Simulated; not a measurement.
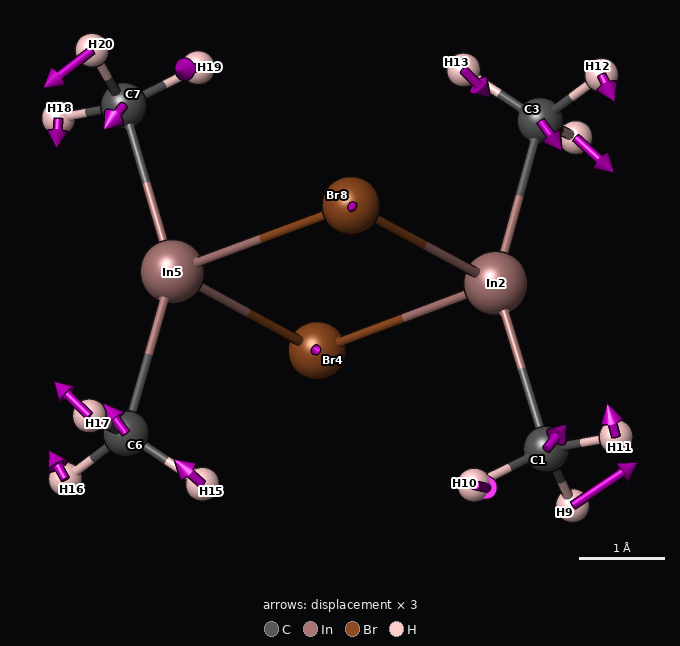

A relaxation of C4H12Br2In2. The starting structure is drawn; purple arrows show the displacements, 3 times their true length. The two geometries are superimposed by the best rigid fit.

A ball-and-stick model, seen at a tilt.

The start comes from GFN2-xTB.

Theory: RKS PBE0-D4/def2-TZVP. Set-up: force threshold 0.005 eV/Å; at most 150 steps.

**Describe the change and its energy.**

The largest move after the best rigid fit is that of an H atom, 0.32 Å. By element the largest moves are H 0.32 Å, C 0.16 Å, Br 0.03 Å, In 0.02 Å. Some distances before and after: C–In 2.227 → 2.132 Å, Br–In 2.751 → 2.735 Å. Among the angles between lasting bonds that change: C–In–C 150.7° → 144.3°, Br–In–C 100.1° → 102.5°. After 12 accepted moves (14 points after the start) the energy has fallen by 23.7 kJ/mol. The largest force component goes from 0.72 to 0.0049 eV/Å. The line search rejected the trial steps at points 10, 12 of the run, counted from 0. The forces were under the threshold at step 5 (counted from 0), but the run went on from there. The run took about 60 s of wall time on a shared GPU.

Hardware used: one NVIDIA H100 GPU, with 4 threads (processor not recorded). The GPU was shared, and the program was a development build.
